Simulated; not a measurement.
C₂H₄FNO (SMILES O=CNCF)

Input file:

```
crystal:
  periodic: [false, false, false]
  atoms:
    - {symbol: O, position_ang: [-1.594752, 0.219370, 1.164143]}
    - {symbol: C, position_ang: [-0.461410, 0.619794, 1.116582]}
    - {symbol: N, position_ang: [0.475571, 0.212350, 0.210924]}
    - {symbol: C, position_ang: [0.166736, -0.652683, -0.863897]}
    - {symbol: F, position_ang: [-0.120884, 0.060288, -2.014270]}
    - {symbol: H, position_ang: [-0.053043, 1.356346, 1.832742]}
    - {symbol: H, position_ang: [1.372242, 0.669007, 0.225068]}
    - {symbol: H, position_ang: [-0.714438, -1.234978, -0.596647]}
    - {symbol: H, position_ang: [1.018578, -1.295793, -1.091746]}
basis:
  gaussian: {orbitals: def2-TZVPP}
hamiltonian: {xc: pbe0, dispersion: d4}
output: {orbitals: {seedname: orbitals}}
```

Run with:

```sh
dft run in.yaml --threads 2 --pin off --events-out ev --progress --plain --max-ram 4352MiB
```

Geometry: PBE0-D4/def2-TZVP.

Theory: RKS PBE0-D4/def2-TZVPP.

Q: Predict the electron density and electron localisation function between the atoms.

A: C–O (1.20 Å): ρ is about 3.4 e/Å³ halfway; the ELF peaks at about 0.85 between the atoms (a short, multiple covalent bond).
C–N (1.37 Å): ρ is about 2.4 e/Å³ halfway; the ELF peaks at about 0.90 between the atoms: a covalent bond.
N–H (1.01 Å): ρ is about 3 e/Å³ halfway; the ELF climbs to about 1 towards the hydrogen, as it does in any bond to H (a covalent bond by its length).
C–N (1.41 Å): ρ is about 2.1 e/Å³ halfway; the ELF peaks at about 0.95 between the atoms; a shared electron pair.

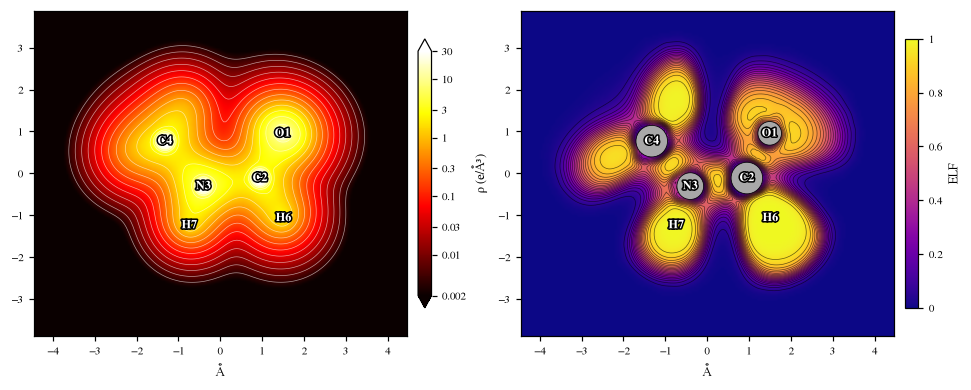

Computed electron density and electron localisation function on the plane of atoms C2, N3 and C4, in this order. Grey discs cover the atomic cores in the ELF map. 

Run time: a run of the PBE0-D4/def2-TZVPP single point behind this (9 atoms in its input) needed 2.7 s (wall time) on 2 threads of AMD EPYC 7B13. The host was shared with other jobs. The program was a development build.
